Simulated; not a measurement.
# Pt/AlN/Re: predicting the conductance of a thicker barrier

Set-up. Plane waves with PAW datasets, PBE. Interfaces are relaxed in a short slab (with D3(BJ) where the barrier is layered), set between ideal electrode layers that go on as semi-infinite leads, and the zero-bias conductance G at 300 K comes from T(E) on a typed mesh. The error is the largest of the program's estimates from energy step, mesh, the leads' potential steps and neutrality; its separate bound for narrow resonances between the energies solved isn't counted and can be far larger. The lower electrode is Pt (fcc 111), the upper Re (hcp 0001) and the barrier AlN (rock salt 111), on a net of side 2.807 Å; d is the distance between the electrodes' last planes.

What is known so far:

| planes in the barrier | d (Å) | G (S/m²) | error (%) | lead step (meV) |
| --- | --- | --- | --- | --- |
| 5 | 8.92 | 3.14e13 | 33 | 11 |
| 7 | 11.28 | 3.99e12 | 44 | 11 |
| 9 | 13.64 | 9.70e11 | 44 | 11 |
| 11 | 16.00 | 1.44e11 | 53 | 11 |

**Question.** A further run has 13 planes, d = 18.36 Å. Fit G ∝ exp(−βd) to the rows shown and predict its conductance.

**Worked fit.** Take y = ln G: 31.08, 29.02, 27.60 and 25.69. The means are d = 12.46 Å and y = 28.35; Σ(Δd Δy) = −20.74 and Σ(Δd)² = 27.85, so the slope is −0.745 Å⁻¹ (β = 0.745 Å⁻¹). At d = 18.36 Å, y = 28.35 − 0.745 × 5.90 = 23.95, or G = 2.52e10 S/m².

**The withheld run.** The run gave 1.94e10 S/m², with an error estimate of 43 % and a lead step of 11 meV. The prediction is 1.3 times that, too high by 30 %. That lies within the runs' own error estimates, carried through the fit.

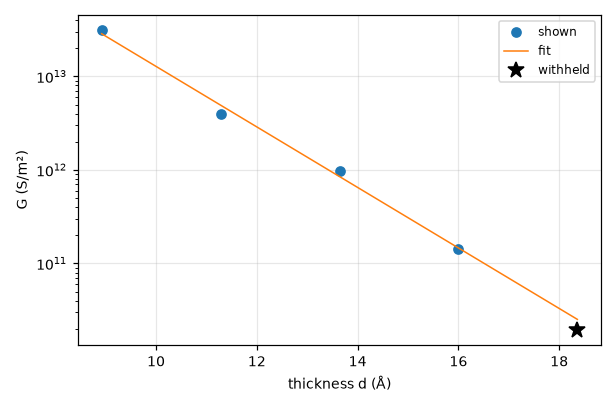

Fit and withheld run.

**Limits.** The interfaces are ideal, one cell wide, strained to a common net and relaxed from one registry with their symmetry kept. PBE's gaps are too small, so true decay constants are likely larger where the Fermi level lies deep in a gap. No spin-orbit coupling, phonons, disorder or image charges enter. The rows shown are chosen by tests on error estimates (under 100 to 120 %), lead steps (under 150 meV, though the program warns over 25), intact interfaces and, for fits, a steady trend in the rows shown; the data set holds 414 series of this kind, and not all pass.

Wall times in the study that this comes from, which may hold more runs than are used here (PBE, cutoff 420 eV), all on 4 threads of Arm Neoverse V1, shared host:

| run | formula | atoms | k-mesh | wall time |
| --- | --- | --- | --- | --- |
| cell relaxation | Pt | 3 | 18×18×5 | 10 s |
| cell relaxation | Re | 2 | 18×18×7 | 4.6 s |
| relaxation of atoms | Al5Re4Pt4N4 | 17 | 12×12×1 | 84 s |
| SCF and transmission | Al3Re11Pt8N2 | 24 | 12×12×1 | 4.3 min |
| SCF and transmission | Al4Re11Pt8N3 | 26 | 12×12×1 | 4.6 min |
| SCF and transmission | Al5Re11Pt8N4 | 28 | 12×12×1 | 4.9 min |
| SCF and transmission | Al6Re11Pt8N5 | 30 | 12×12×1 | 5.4 min |
| SCF and transmission | Al7Re11Pt8N6 | 32 | 12×12×1 | 5.7 min |
